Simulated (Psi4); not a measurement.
**SnH3Cl (SMILES [Cl][SnH3]): LC-VV10/def2-TZVP (density fitting, core potential)**

Aim: the vertical singlet–triplet gap of SnH3Cl at LC-VV10/def2-TZVP (density fitting, core potential), from 2 runs. 

The results are computed with Psi4 1.11.

1 further run of the same task is left out (set aside as unsound or not needed).

### Step 1. The molecule

SnH3Cl: 5 atoms, total charge 0, spin state singlet. SMILES: `[Cl][SnH3]`. Geometry: relaxed at PBE0-D4/def2-TZVP.

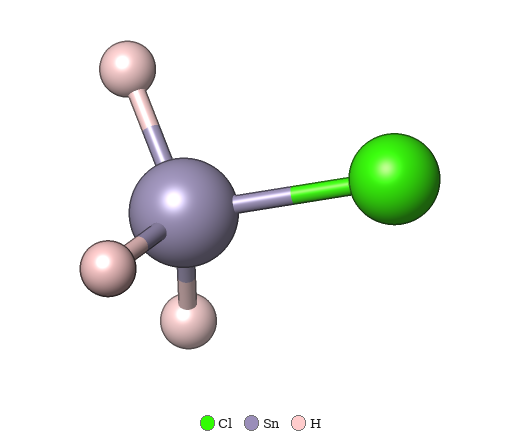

Viewed from a chosen angle; chlorine green, tin purple, hydrogen pink.

### Step 2. A single-point energy at LC-VV10/def2-TZVP (density fitting, core potential)

Input file input.in:

```
memory 1600 MB

molecule {
  0 1
  Cl    -1.839400     0.332400     1.029900
  Sn     0.168900    -0.044500    -0.097500
  H     -0.120500     0.362900    -1.722400
  H      0.522700    -1.694200     0.111100
  H      1.318200     0.969900     0.637400
  no_reorient
  no_com
}

set {
  basis def2-TZVP
  scf_type df
}

energy("lc-vv10")
print_variables()
```

Started as:

```bash
$ psi4 -n 1 input.in input.out
```

input.out:

```text
[...]
    !!!  WARNING: ECP capability is in beta. Please check occupations closely.  !!!
[...]
  Running in c1 symmetry.
[...]
  Nuclear repulsion =  114.226496944951634
[...]
  Multiplicity = 1
[...]
  Nalpha       = 21
  Nbeta        = 21
[...]
    Number of basis functions: 105
[...]
 WARNING: Atomic UHF is not converging! Try casting from a smaller basis or call Rob at CCMST.
   -------------------------
[...]
   @DF-RKS iter   1:  -676.02700684322122   -1.58801e+00   4.54773e-03 DIIS/ADIIS
[...]
   @DF-RKS iter   7:  -676.09839796210906   -2.73346e-07   9.47875e-07 DIIS
[...]
    Orbital Energies [Eh]
    ---------------------
    Doubly Occupied:
       1A   -100.877465     2A     -9.396419     3A     -7.210123
       4A     -7.203447     5A     -7.203447     6A     -5.181558
       7A     -3.562215     8A     -3.556651     9A     -3.556651
      10A     -1.191505    11A     -1.185345    12A     -1.185345
      13A     -1.180333    14A     -1.180333    15A     -0.955345
      16A     -0.680761    17A     -0.484813    18A     -0.484808
      19A     -0.476409    20A     -0.426003    21A     -0.426000
[...]
  @DF-RKS Final Energy:  -676.09839796210906
   => Energetics <=
    Nuclear Repulsion Energy =            114.2264969449516343
    One-Electron Energy =               -1241.4573307100051807
    Two-Electron Energy =                 488.8243398589454500
    DFT Exchange-Correlation Energy =     -37.8464954118456589
    Empirical Dispersion Energy =           0.0000000000000000
    VV10 Nonlocal Energy =                  0.1545913558448384
    Total Energy =                       -676.0983979621090612
[...]
 Multipole Moments:
 ------------------------------------------------------------------------------------
     Multipole            Electronic (a.u.)      Nuclear  (a.u.)        Total (a.u.)
 ------------------------------------------------------------------------------------
 L = 1.  Multiply by 2.5417464519 to convert [e a0] to [Debye]
 Dipole X            :         49.7172684          -48.8184288            0.8988396
 Dipole Y            :         -8.3141059            8.1454755           -0.1686304
 Dipole Z            :        -27.6965972           27.1920251           -0.5045721
 Magnitude           :                                                    1.0444816
[...]
```

Wall time 20 s (1 thread of AMD EPYC 9B45 (Zen 5), shared host); peak memory 0.58 GiB.

### Step 3. The triplet at the same level

Input file job.in:

```
memory 1600 MB

molecule m {
  0 3
  Cl    -1.839400     0.332400     1.029900
  Sn     0.168900    -0.044500    -0.097500
  H     -0.120500     0.362900    -1.722400
  H      0.522700    -1.694200     0.111100
  H      1.318200     0.969900     0.637400
  no_reorient
  no_com
}

set {
  basis     def2-TZVP
  reference uks
  scf_type  df
}

result, w = energy('lc-vv10', return_wfn=True)
print_variables()
```

Started as:

```bash
$ psi4 job.in job.out -n 1
```

job.out:

```text
[...]
    !!!  WARNING: ECP capability is in beta. Please check occupations closely.  !!!
[...]
  Running in c1 symmetry.
[...]
  Nuclear repulsion =  114.226496944951634
[...]
  Multiplicity = 3
[...]
  Nalpha       = 22
  Nbeta        = 20
[...]
    Number of basis functions: 105
[...]
 WARNING: Atomic UHF is not converging! Try casting from a smaller basis or call Rob at CCMST.
   -------------------------
[...]
   @DF-UKS iter   1:  -675.73788048102483   -1.29888e+00   5.09383e-03 ADIIS/DIIS
[...]
   @DF-UKS iter  17:  -675.86058987795320   -2.66009e-07   6.12863e-07 DIIS
[...]
   @S^2 Observed:                2.008594352E+00
[...]
    Orbital Energies [Eh]
    ---------------------
    Alpha Occupied:
       1A   -100.996158     2A     -9.513848     3A     -7.338350
       4A     -7.319383     5A     -7.316121     6A     -5.137925
       7A     -3.518985     8A     -3.513616     9A     -3.512298
      10A     -1.157050    11A     -1.145134    12A     -1.143237
      13A     -1.138207    14A     -1.137989    15A     -1.068311
      16A     -0.690188    17A     -0.597371    18A     -0.552133
      19A     -0.543512    20A     -0.449834    21A     -0.437187
      22A     -0.187777
    Alpha Virtual:
      23A      0.094383    24A      0.100953    25A      0.105167
[...]
  @DF-UKS Final Energy:  -675.86058987795320
   => Energetics <=
    Nuclear Repulsion Energy =            114.2264969449516343
    One-Electron Energy =               -1240.4095697835448391
    Two-Electron Energy =                 487.9855544168053143
    DFT Exchange-Correlation Energy =     -37.8169772103365247
    Empirical Dispersion Energy =           0.0000000000000000
    VV10 Nonlocal Energy =                  0.1539057541711500
    Total Energy =                       -675.8605898779532026
[...]
 Multipole Moments:
 ------------------------------------------------------------------------------------
     Multipole            Electronic (a.u.)      Nuclear  (a.u.)        Total (a.u.)
 ------------------------------------------------------------------------------------
 L = 1.  Multiply by 2.5417464519 to convert [e a0] to [Debye]
 Dipole X            :         48.0356771          -48.8184288           -0.7827517
 Dipole Y            :         -8.0357884            8.1454755            0.1096871
 Dipole Z            :        -26.7118988           27.1920251            0.4801263
 Magnitude           :                                                    0.9247988
[...]
```

Run time: 44 s. Hardware: 1 thread of AMD EPYC 9B45 (Zen 5), shared host; peak memory 0.59 GiB.

### Step 4. What came out

At LC-VV10/def2-TZVP (density fitting, core potential):

```
                                        quantity          value
                           singlet: total energy  -676.09840 Eh
                          singlet: dipole moment         2.65 D
                            singlet: HOMO energy      -11.59 eV
                            singlet: LUMO energy        1.27 eV
                          singlet: HOMO–LUMO gap       12.86 eV
                           triplet: total energy  -675.86059 Eh
                          triplet: dipole moment         2.35 D
     triplet: HOMO energy (highest over α and β)       -5.11 eV
      triplet: LUMO energy (lowest over α and β)       -4.73 eV
                                   triplet: ⟨S²⟩          2.009
vertical energy of the triplet above the singlet       6.471 eV
```

**Reading.** At this shape the triplet lies 6.47 eV (149 kcal/mol) above the singlet.
